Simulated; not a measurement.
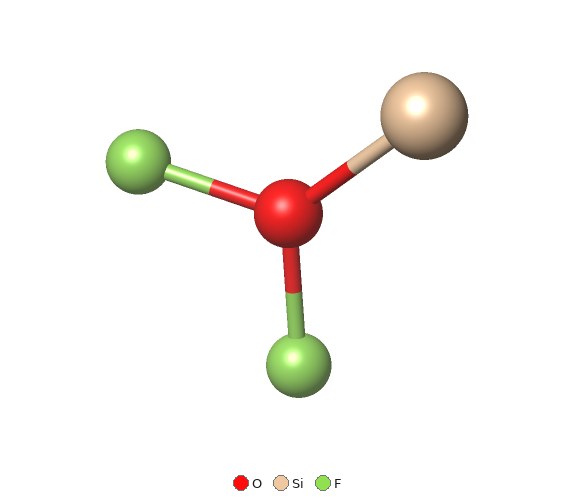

The structure as it stands in the input.

Input:

```yaml
crystal:
  periodic: [false, false, false]
  atoms:
    - {symbol: O, position_ang: [0.025511, -0.029223, -0.095190]}
    - {symbol: Si, position_ang: [0.398444, -0.455563, -1.485052]}
    - {symbol: F, position_ang: [-0.718844, 0.929712, 0.242419]}
    - {symbol: F, position_ang: [0.387304, -0.550622, 0.993317]}
basis:
  gaussian: {orbitals: def2-SVP}
hamiltonian: {xc: pbe, dispersion: d4}
relax: {f_tol: 0.03, max_steps: 250}
```

Command:

```sh
dft run in.yaml --threads 2 --pin off --events-out ev --progress --plain --max-ram 4352MiB
```

Output (its end):

```
mean field -15331.52068873 eV, -563.4229932330 hartree, gradient 2.0e-5 eV, S^2 0.000000; 6 other end points of the search recorded, 0 dependent functions left out
the calculation of the forces begins
reference -15331.52070868 eV, -563.4229939659 hartree; 20, 20 occupied and 40, 40 virtual orbitals, 635 factors
Total energy: -15331.58467063 eV, -563.4253445241 hartree
Atom 0 at     0.088818    -0.101429    -0.330794 Å, force     0.004536    -0.005310    -0.017151 eV/Å
Atom 1 at     0.476860    -0.545175    -1.777227 Å, force    -0.003619     0.004194     0.013599 eV/Å
Atom 2 at    -0.922908     1.188884     0.415886 Å, force    -0.006742     0.008966    -0.002489 eV/Å
Atom 3 at     0.449646    -0.647976     1.347629 Å, force     0.005824    -0.007850     0.006041 eV/Å
Dipole moment:     0.304980    -0.348684    -1.136668 e Å
```

Time and hardware: the run behind this (4 atoms in its input) took 8 s on 2 threads of Arm Neoverse V1. The host was shared, so the time is rough. The program was a development build.
